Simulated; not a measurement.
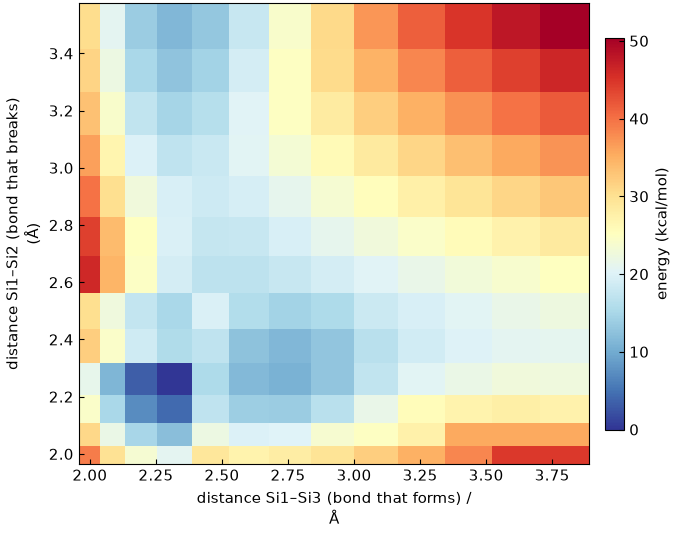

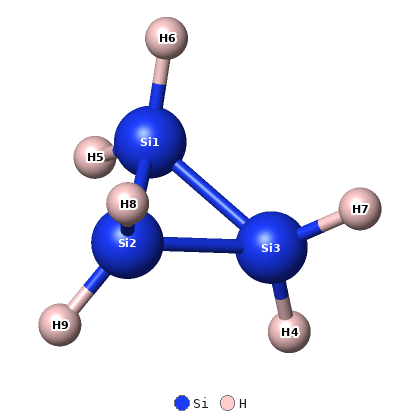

Energy landscape of the reacting system H₆Si₃ (one molecule; an intramolecular 1,2-shift). Coordinates scanned: (1) distance Si1–Si3 (bond that forms); (2) distance Si1–Si2 (bond that breaks). Relaxed at each point: all other coordinates. The grid has 13 × 13 points. Points are written as (first, second). All energies are given in kcal/mol relative to the lowest grid point. Energies and slopes of some neighbouring points disagree (a jump in structure or state, or too coarse a mesh). The reference is spin-restricted, so regions where a bond is pulled apart into radicals lie too high. The calculation used RKS PBE-D4/def2-SVP.

Drawn: one coloured cell a grid point. The second picture is the structure at the lowest point.

Describe this landscape.

The lowest grid point is at (2.316 Å, 2.263 Å). Some other grid points that lie below all their computed neighbours, which need not make them true minima: (2.755 Å, 2.263 Å) (10.8 kcal/mol higher); (2.316 Å, 2.500 Å) (15.0 kcal/mol higher). The highest grid point, (3.798 Å, 3.498 Å), lies 50.4 kcal/mol above the lowest.

The input of one point:

```yaml
crystal:
  periodic: [false, false, false]
  atoms:
    - { symbol: Si, position_ang: [-0.182365, 0.348822, 0.918454] }
    - { symbol: Si, position_ang: [0.726478, -1.10653, -0.557053] }
    - { symbol: Si, position_ang: [-0.089038, 0.993884, -1.303941] }
    - { symbol: H, position_ang: [-1.531802, 0.470075, -1.199065] }
    - { symbol: H, position_ang: [-1.531847, 0.154568, 1.540539] }
    - { symbol: H, position_ang: [0.734819, 0.966039, 1.93935] }
    - { symbol: H, position_ang: [-0.159902, 1.783058, 0.028215] }
    - { symbol: H, position_ang: [2.200782, -1.348353, -0.489396] }
    - { symbol: H, position_ang: [-0.167222, -2.261661, -0.877103] }
basis:
  gaussian: { orbitals: def2-SVP }
hamiltonian:
  xc: pbe
  dispersion: d4
output:
  forces: true
relax:
  f_tol: 0.02
  max_steps: 50
  escape_saddle: false
  constraints: [{ distance: [0, 2] }, { distance: [0, 1] }]
scf:
  lower_state_search: "off"
```

Each point was launched as `dft run input.yaml --threads 1 --pin off --max-ram 2560MiB --backend cpu --events-out ev --progress --plain --runs-dir out`. Time for the 169 points that were run: 27 min on 1 thread of Arm Neoverse V2 (shared host).
